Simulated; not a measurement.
# Where the states of amorphous 61SiO₂-39Al₂O₃ (mol %) lie

Amorphous 61SiO₂-39Al₂O₃ (mol %). The cell has 106 atoms. It was melted and quenched with a classical force field, then relaxed with the functional used here. Calculated with the PBE functional (a plane-wave cutoff of 420 eV and the Γ point alone). The curves show what each element contributes.

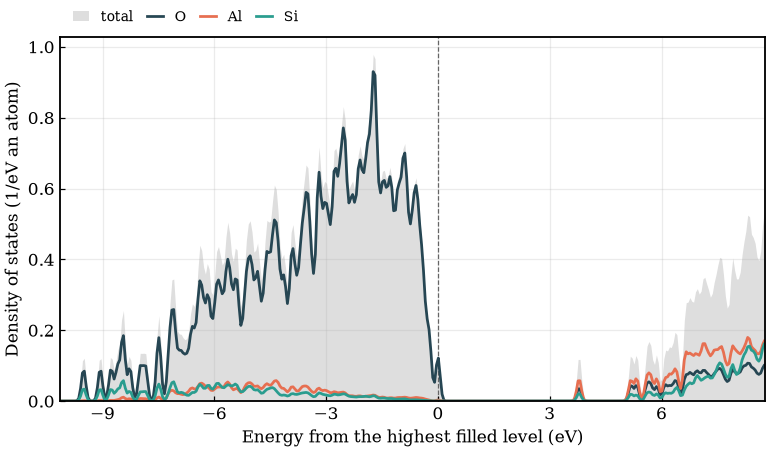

The gap between the highest filled and the lowest empty level is 3.8 eV. Only the Γ point was run; other k-points may narrow this a little. The uppermost 1.5 eV of filled states are almost all O p. Above the gap the curves fall short of the total, since atomic orbitals describe the empty states only in part. The lone peak at 3.8 eV is a single level: the Γ point catches only the bottom of that band, and more k-points would fill the empty stretch above it. PBE as a rule gives too small a gap. Another cell of the same composition would give somewhat different levels, above all at the edges of the gap, where single levels can stand apart from the rest.

Cost of the run (SCF and DOS, PBE, Al22Si17O67, 106 atoms, k-mesh 1×1×1, cutoff 420 eV): 24 s of wall time on 4 threads of Arm Neoverse V2, shared host.
